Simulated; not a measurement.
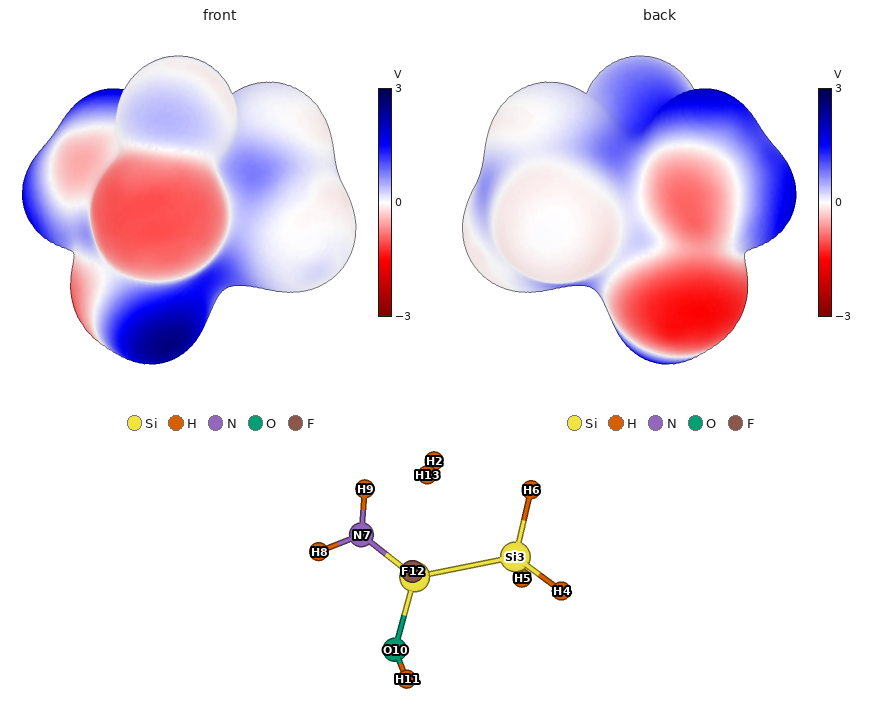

The picture shows: FH$_{6}$NOSi$_{2}$···H$_{2}$. The molecular electrostatic potential painted on the density surface at 0.002 e/bohr³, seen from the front and from behind; red is negative and blue positive. The bare structure is drawn below in the same view.

Not at a stationary point (largest force 1.9 eV/Å).

Level of theory: RKS PBE0/def2-SVP.

```xyz
13

Si   -0.1018   -0.3962   -0.2443
H     0.9438    0.8343    1.8847
Si    2.1407   -0.0915   -0.8474
H     2.8792   -1.3944   -0.8216
H     2.2010    0.4561   -2.2376
H     2.8511    0.8612    0.0628
N    -0.9482    1.0774   -0.1477
H    -1.9308    1.1474   -0.3946
H    -0.6074    1.8892    0.3494
O    -0.9253   -1.2603   -1.4021
H    -0.8676   -2.2172   -1.3300
F    -0.1693   -1.3412    1.0684
H     0.7007    0.2376    2.1969
```

> Describe the electrostatic potential map.

The most negative region (about −1.5 V, or −35 kcal/mol for a unit charge) lies over O10, the most positive (about +2.4 V, or +55 kcal/mol for a unit charge) over H11. O10 is a likely acceptor of a hydrogen bond.

Cost: a run of the PBE0/def2-SVP relaxation behind this (13 atoms in its input) took 1.9 min of wall time on 4 threads of AMD EPYC 7571, with a peak memory of 0.31 GiB. The host was shared with other jobs. The program was a development build.
